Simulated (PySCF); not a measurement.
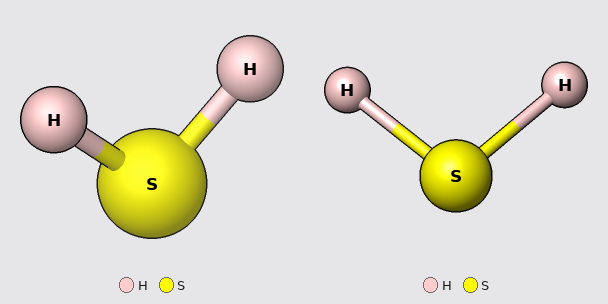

The same structure drawn twice, from different directions.

The geometry was computed by an optimisation with PBE0-D3(BJ)/def2-SVP. No frequency run is at hand to confirm it as a minimum.

**Count the atoms of each element.**

H₂S, 3 atoms: 2 hydrogen and 1 sulfur.

**How many bonds of each kind are drawn?**

2 S–H. Sticks follow a distance rule.

**What is the point group of this geometry?**

C2v.

The parts below concern this one geometry. Atoms keep their numbers from picture to picture.

### Shape

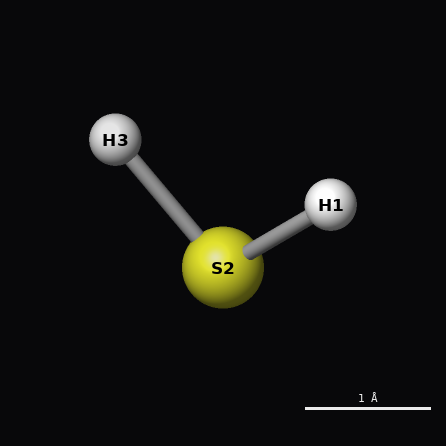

Atoms carry their numbers in the input. No frequency run is at hand to confirm it as a minimum.

Estimate the angles H1–S2–H3.

| angle | degrees |
| --- | --- |
| H1–S2–H3 | 92.1 |

### Spin–spin coupling

No frequency run is at hand to confirm it as a minimum. Properties computed with B3LYP/pcJ-1 indirect spin-spin coupling, non-relativistic, gas phase (PySCF 2.14.0). Isotopes: 1H, 33S.

Give the spin–spin coupling constants of these pairs, with the number of bonds between them: H1/S2, S2/H3, H1/H3.

```tsv
pair	bonds apart	J (Hz)
H1, S2	1	24.2
S2, H3	1	24.2
H1, H3	2	−11.5
```

### Dipole moment

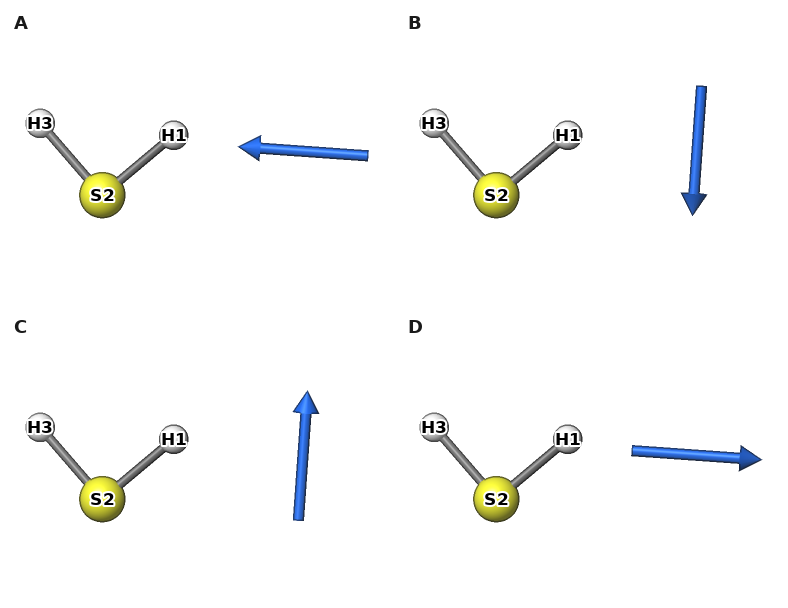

The same molecule four times, each with an arrow. No frequency run is at hand to confirm it as a minimum. Method: B3LYP/pcJ-1, gas phase (PySCF 2.14.0).

**Which arrow points along the dipole moment, from the negative to the positive end?**

C. The dipole moment is 1.36 D; it points from the side of S2 to the side of H1, H3 (the outermost atoms at the two ends).

### Quadrupole coupling

No frequency run is at hand to confirm it as a minimum. Electric field gradients from the ground-state density, B3LYP/pcJ-1 (PySCF 2.14.0), non-relativistic apart from any core potentials.

Give the largest field-gradient component, the quadrupole coupling constant and the asymmetry for 33S at S2 (Q = −67.81 mb), 2H at H1 (Q = 2.86 mb).

```tsv
atom	V_zz (a.u.)	e²qQ/h (MHz)	η
S2	−2.893	46.1	0.57
H1	0.224	0.151	0.18
```

The B3LYP/pcJ-1 indirect spin-spin coupling run behind this (3 atoms in its input) took 0.6 s of wall time on one thread (processor not recorded).
